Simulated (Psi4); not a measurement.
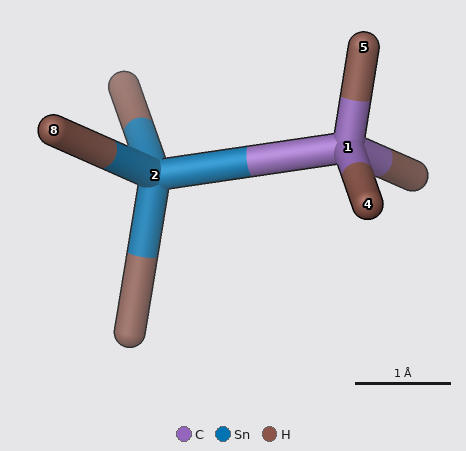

Figure 1. The structure (stick view, seen at a tilt; atoms are numbered from 1 in the order of the input). Sticks mark near contacts.

Excited-state calculation of CH₆Sn

System: CH₆Sn, SMILES [CH3][SnH3].
Method: TDA (PBE0)/def2-TZVPD, RKS, core potentials def2 (Psi4 1.11).

The geometry comes from this level: PBE0-D4/def2-TZVP.

The input (calc.inp):
```python
memory 1600 mb

molecule {
  0 1
  C      2.06830524     0.69428538    -0.20900371
  Sn    -1.73741420    -0.62190887     0.15514651
  H      2.45758883     1.18618109    -2.17091737
  H      3.38128695    -0.77705538     0.38550413
  H      2.35195313     2.36064587     0.96810669
  H     -3.80212896     1.67580913    -0.78896066
  H     -2.18584621    -3.24352592    -1.67769885
  H     -2.35970101    -1.38233466     3.23218756
  units au
  symmetry c1
}

set basis def2-TZVPD
set puream true
set scf_type pk
set dft_radial_points 99
set dft_spherical_points 590
set save_jk true

from psi4.driver.procrouting.response.scf_response import tdscf_excitations
result, w = energy('pbe0', return_wfn=True)
states = tdscf_excitations(w, states=3, tda=True)
```

Command:
```bash
psi4 calc.inp calc.out -n 1
```

What the program printed:
```
Psi4 1.11 release

   => Loading Basis Set <=

    Name: DEF2-TZVPD
    Role: ORBITAL
    Keyword: BASIS

    !!!  WARNING: ECP capability is in beta. Please check occupations closely.  !!!

         ---------------------------------------------------------
                                   SCF
                              RKS Reference
                        1 Threads,   1525 MiB Core
         ---------------------------------------------------------

  ==> Geometry <==

    Molecular point group: c1
    Full point group: C1

    Geometry (in Bohr), charge = 0, multiplicity = 1:

       Center              X                  Y                   Z               Mass
    ------------   -----------------  -----------------  -----------------  -----------------
         C            3.399652312603     1.175756326752    -0.325294239690    12.000000000000
         SN          -0.406067127397    -0.140437923248     0.038855980310   119.902201630000
         H            3.788935902603     1.667652036752    -2.287207899690     1.007825032230
         H            4.712634022603    -0.295584433248     0.269213600310     1.007825032230
         H            3.683300202603     2.842116816752     0.851816160310     1.007825032230
         H           -2.470781887397     2.157280076752    -0.905251189690     1.007825032230
         H           -0.854499137397    -2.762054973248    -1.793989379690     1.007825032230
         H           -1.028353937397    -0.900863713248     3.115897030310     1.007825032230

  Running in c1 symmetry.

  Rotational constants: A =      1.53769  B =      0.22983  C =      0.22983 [cm^-1]
  Rotational constants: A =  46098.65186  B =   6890.18579  C =   6890.16926 [MHz]
  Nuclear repulsion =   80.491966889519219

  Charge       = 0
  Multiplicity = 1
  Electrons    = 34
  Nalpha       = 17
  Nbeta        = 17

  ==> Algorithm <==

  SCF Algorithm Type is PK.
  DIIS enabled.
  MOM disabled.
  Fractional occupation disabled.
  Guess Type is SAD.
  Energy threshold   = 1.00e-06
  Density threshold  = 1.00e-06
  Integral threshold = 1.00e-12

  ==> Primary Basis <==

  Basis Set: DEF2-TZVPD
    Blend: DEF2-TZVPD
    Number of shells: 61
    Number of basis functions: 147
    Number of Cartesian functions: 163
    Spherical Harmonics?: true
    Max angular momentum: 3

  Core potential: DEF2-TZVPD
    Number of shells: 4
    Number of ECP primitives: 18
    Number of ECP core electrons: 28
    Max angular momentum: 3

  ==> DFT Potential <==

   => LibXC <=

    Version 7.1.2

   => Composite Functional: PBE0 <=

    PBE0 Hyb-GGA Exchange-Correlation Functional

    Deriv               =              1
    GGA                 =           TRUE
    Meta                =          FALSE

    Exchange Hybrid     =           TRUE
    MP2 Hybrid          =          FALSE

   => Exchange Functionals <=

    0.7500   Perdew, Burke & Ernzerhof

   => Exact (HF) Exchange <=

    0.2500               HF

   => Correlation Functionals <=

    1.0000   Perdew, Burke & Ernzerhof

   => LibXC Density Thresholds  <==

    XC_HYB_GGA_XC_PBEH:  1.00E-15

   => Molecular Quadrature <=

    Radial Scheme          =       TREUTLER
    Pruning Scheme         =           NONE
    Nuclear Scheme         =       TREUTLER

    Blocking Scheme        =         OCTREE
    BS radius alpha        =              1
    Pruning alpha          =              1
    Radial Points          =             99
    Spherical Points       =            590
    Total Points           =         447109
    Total Blocks           =           3188
    Max Points             =            256
    Max Functions          =            146
    Weights Tolerance      =       1.00E-15

  ==> Integral Setup <==

  Using in-core PK algorithm.
   Calculation information:
      Number of atoms:                   8
      Number of AO shells:              61
      Number of primitives:             95
      Number of atomic orbitals:       163
      Number of basis functions:       147

      Integral cutoff                 1.00e-12
      Number of threads:                 1

  Performing in-core PK
  Using 118341762 doubles for integral storage.
  We computed 1712696 shell quartets total.
  Whereas there are 1788886 unique shell quartets.

  ==> DiskJK: Disk-Based J/K Matrices <==

    J tasked:                  Yes
    K tasked:                  Yes
    wK tasked:                  No
    Memory [MiB]:             1029
    Schwarz Cutoff:          1E-12

  Cached 6.7% of DFT collocation blocks in 0.107 [GiB].

  Minimum eigenvalue in the overlap matrix is 3.4243593012E-05.
  Reciprocal condition number of the overlap matrix is 3.6142486206E-06.
    Using symmetric orthogonalization.

  ==> Pre-Iterations <==

  SCF Guess: Superposition of Atomic Densities via on-the-fly atomic UHF (no occupation information).

   -------------------------
    Irrep   Nso     Nmo
   -------------------------
     A        147     147
   -------------------------
    Total     147     147
   -------------------------

  ==> Iterations <==

                        Total Energy        Delta E     RMS |[F,P]|

   @RKS iter SAD:  -254.48054457958386   -2.54481e+02   0.00000e+00
   @RKS iter   1:  -255.48566220171060   -1.00512e+00   6.60817e-03 DIIS/ADIIS
   @RKS iter   2:  -255.30791452909884    1.77748e-01   7.52979e-03 DIIS/ADIIS
   @RKS iter   3:  -255.94545731298888   -6.37543e-01   7.76556e-04 DIIS/ADIIS
   @RKS iter   4:  -255.95046869987081   -5.01139e-03   4.08512e-04 DIIS/ADIIS
   @RKS iter   5:  -255.95178792624301   -1.31923e-03   6.37678e-05 DIIS
   @RKS iter   6:  -255.95181790991853   -2.99837e-05   1.61006e-05 DIIS
   @RKS iter   7:  -255.95182042019763   -2.51028e-06   1.95089e-06 DIIS
   @RKS iter   8:  -255.95182048038066   -6.01830e-08   3.03629e-07 DIIS
  Energy and wave function converged.

  ==> Post-Iterations <==

   Electrons on quadrature grid:
      Ntotal   =   33.9999998214 ; deviation = -1.786e-07

    Orbital Energies [Eh]
    ---------------------

    Doubly Occupied:

       1A    -10.219199     2A     -5.131188     3A     -3.463528
       4A     -3.463527     5A     -3.462630     6A     -1.030441
       7A     -1.030441     8A     -1.029899     9A     -1.025354
      10A     -1.025354    11A     -0.711263    12A     -0.513754
      13A     -0.420923    14A     -0.420908    15A     -0.324773
      16A     -0.324769    17A     -0.309062

    Virtual:

      18A     -0.000136    19A      0.007985    20A      0.032635
      21A      0.032636    22A      0.049064    23A      0.067032
      24A      0.067034    25A      0.074114    26A      0.074115
      27A      0.091643    28A      0.099233    29A      0.099237
      30A      0.127005    31A      0.141773    32A      0.163013
      33A      0.163017    34A      0.174663    35A      0.174669
      36A      0.199588    37A      0.217341    38A      0.225147
      39A      0.225149    40A      0.242901    41A      0.260486
      42A      0.260488    43A      0.270226    44A      0.285210
      45A      0.285219    46A      0.297101    47A      0.316608
      48A      0.317971    49A      0.317974    50A      0.333589
      51A      0.333590    52A      0.356328    53A      0.365799
      54A      0.390216    55A      0.408386    56A      0.408390
      57A      0.412527    58A      0.412533    59A      0.447147
      60A      0.447151    61A      0.475511    62A      0.499676
      63A      0.499694    64A      0.558256    65A      0.567541
      66A      0.567547    67A      0.610682    68A      0.610688
      69A      0.628629    70A      0.653524    71A      0.721104
      72A      0.721117    73A      0.738684    74A      0.779815
      75A      0.821339    76A      0.821352    77A      0.885513
      78A      0.901663    79A      0.901672    80A      1.028276
      81A      1.031595    82A      1.031608    83A      1.068066
      84A      1.068087    85A      1.071295    86A      1.138500
      87A      1.138503    88A      1.142883    89A      1.285709
      90A      1.285719    91A      1.354277    92A      1.354288
      93A      1.357248    94A      1.616427    95A      1.720736
      96A      1.724814    97A      1.724833    98A      1.740552
      99A      1.740561   100A      1.789337   101A      1.816003
     102A      1.847713   103A      1.847728   104A      1.943562
     105A      1.987120   106A      1.987128   107A      2.134363
     108A      2.240499   109A      2.256176   110A      2.256192
     111A      2.325355   112A      2.325379   113A      2.348926
     114A      2.426060   115A      2.462457   116A      2.482273
     117A      2.482344   118A      2.513280   119A      2.513309
     120A      2.518045   121A      2.592895   122A      2.592898
     123A      2.710621   124A      2.710638   125A      2.901838
     126A      2.917670   127A      2.917686   128A      2.955164
     129A      3.182344   130A      3.182352   131A      3.239310
     132A      3.305990   133A      3.306029   134A      3.367596
     135A      3.553329   136A      3.619786   137A      3.619831
     138A      3.930100   139A      4.362091   140A      4.362225
     141A      4.552942   142A     22.355568   143A     36.633235
     144A     37.108805   145A     37.108821   146A     37.211854
     147A    113.724223

    Final Occupation by Irrep:
              A
    DOCC [    17 ]
    NA   [    17 ]
    NB   [    17 ]

  @RKS Final Energy:  -255.95182048038066

   => Energetics <=

    Nuclear Repulsion Energy =             80.4919668895192189
    One-Electron Energy =                -591.3475444157196534
    Two-Electron Energy =                 274.4477055412139066
    DFT Exchange-Correlation Energy =     -19.5439484953941474
    Empirical Dispersion Energy =           0.0000000000000000
    VV10 Nonlocal Energy =                  0.0000000000000000
    Total Energy =                       -255.9518204803806611

Computation Completed

Properties will be evaluated at   0.000000,   0.000000,   0.000000 [a0]

Properties computed using the SCF density matrix

 Multipole Moments:

 ------------------------------------------------------------------------------------
     Multipole            Electronic (a.u.)      Nuclear  (a.u.)        Total (a.u.)
 ------------------------------------------------------------------------------------

 L = 1.  Multiply by 2.5417464519 to convert [e a0] to [Debye]
 Dipole X            :        -19.0066249           19.2956722            0.2890473
 Dipole Y            :         -6.5735208            6.6734495            0.0999287
 Dipole Z            :          1.8187517           -1.8464555           -0.0277039
 Magnitude           :                                                    0.3070856

 ------------------------------------------------------------------------------------

	total time  =         37 seconds =       0.62 minutes

******************************************************************************************
**********                               WARNING                                **********
**********       The names of excited state variables changed between 1.5       **********
**********     and 1.6. For a quick solution, remove the symmetry specifier     **********
**********   from the variable name. For full details, see 'Notes on Psivars'   **********
**********                        in the documentation.                         **********
******************************************************************************************

         ---------------------------------------------------------
                         TDSCF excitation energies
         ---------------------------------------------------------

  ==> Options <==

     Residual threshold  : 1.0000e-04
     Initial guess       : denominators
     Reference           : RHF
     Solver type         : TDA (Davidson)

  ==> Requested Excitations <==

      3 singlet states with A symmetry

  ==> Seeking the lowest 3 singlet states with A symmetry

                         Generalized Davidson Solver

  ==> Options <==

    Max number of iterations        = 60
    Eigenvector tolerance           = 1.0000e-04
    Max number of expansion vectors = 600

  => Iterations <=
                           Max[D[value]]     Max[|R|]   # vectors
  DavidsonSolver iter   1:   2.84446e-01  5.36470e-02     12
  DavidsonSolver iter   2:   2.62557e-03  1.36861e-02     15
  DavidsonSolver iter   3:   1.71472e-04  3.01142e-03     18
  DavidsonSolver iter   4:   1.35629e-05  7.32350e-04     21
  DavidsonSolver iter   5:   7.56412e-07  2.13186e-04     24
  DavidsonSolver iter   6:   6.40350e-08  6.08924e-05     27      Converged

******************************************************************************************
**********                               WARNING                                **********
**********  Length-gauge rotatory strengths are **NOT** gauge-origin invariant  **********
******************************************************************************************

                                    Excitation Energy         Total Energy        Oscillator Strength             Rotatory Strength
     #   Sym: GS->ES (Trans)        au              eV              au          au (length)    au (velocity)    au (length)    au (velocity)
    ---- -------------------- --------------- --------------- --------------- --------------- --------------- --------------- ---------------
     1        A->A (1 A)       0.26823         7.29884        -255.68359       0.0451          0.0125         -0.0000         -0.0000
     2        A->A (1 A)       0.28239         7.68417        -255.66943       0.0353          0.0216         -0.0001         -0.0001
     3        A->A (1 A)       0.28239         7.68425        -255.66943       0.0353          0.0216         -0.0001         -0.0001

Contributing excitations
Only contributions with abs(coeff) > 1.00e-01 will be printed:

Excited State    1 (1 A):   0.26823 au   169.87 nm f = 0.0451
  Sums of squares: Xssq =  1.000000e+00
     17a  ->  18a     0.994449 (98.893%)

Excited State    2 (1 A):   0.28239 au   161.35 nm f = 0.0353
  Sums of squares: Xssq =  1.000000e+00
     16a  ->  18a    -0.935724 (87.558%)
     16a  ->  19a    -0.213809 ( 4.571%)
     17a  ->  20a    -0.207367 ( 4.300%)

Excited State    3 (1 A):   0.28239 au   161.35 nm f = 0.0353
  Sums of squares: Xssq =  1.000000e+00
     15a  ->  18a     0.935729 (87.559%)
     15a  ->  19a     0.213788 ( 4.571%)
     17a  ->  21a     0.207353 ( 4.300%)

******************************************************************************************
**********                               WARNING                                **********
**********       The names of excited state variables changed between 1.5       **********
**********     and 1.6. For a quick solution, remove the symmetry specifier     **********
**********   from the variable name. For full details, see 'Notes on Psivars'   **********
**********                        in the documentation.                         **********
******************************************************************************************

    Psi4 run time: 0:01:45.91
```

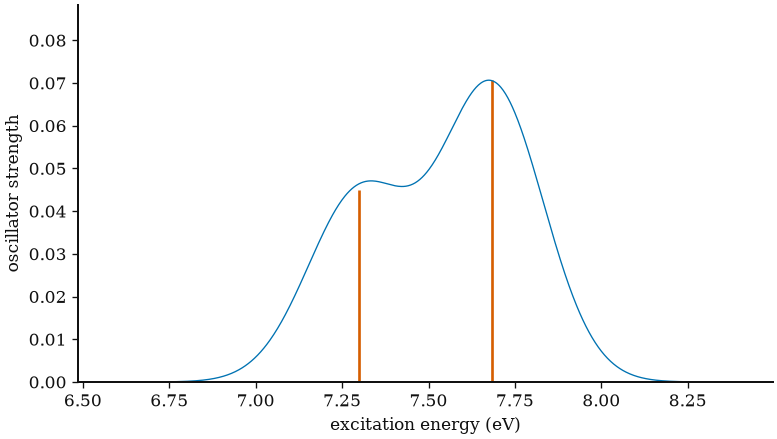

Figure 2. Computed excitations as sticks (degenerate states added up, dark ones marked on the axis), with a Gaussian envelope of 0.35 eV full width at half maximum, scaled to the tallest. Of the 3 states the lowest lies at 7.30 eV (f = 0.045); the strongest line is at 7.68 eV, or 161 nm (f = 0.071, summed over 2 states that lie within 0.004 eV).

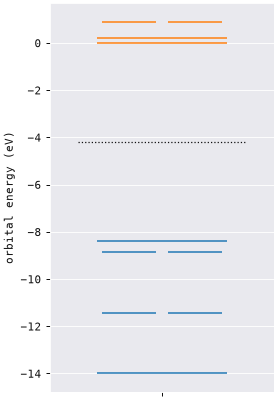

Figure 3. Orbital energies near the frontier; the dotted line parts filled from empty levels, and levels within 0.02 eV of each other stand side by side. Highest filled −8.41 eV, lowest empty 0.00 eV, 8.41 eV apart.

Summary:

| quantity | value |
| --- | --- |
| outcome | converged |
| total energy | −255.951820 hartree |
| basis functions | 147 |
| HOMO | −8.41 eV |
| LUMO | 0.00 eV |
| dipole moment | 0.78 D |
| lowest excitation | 7.30 eV |
| hardware | 1 thread of Intel Xeon @ 3.00GHz (Skylake/Cascade Lake), 12 GiB of memory available, shared host |
| wall time | 1.8 min |
| peak memory | 1.3 GiB |
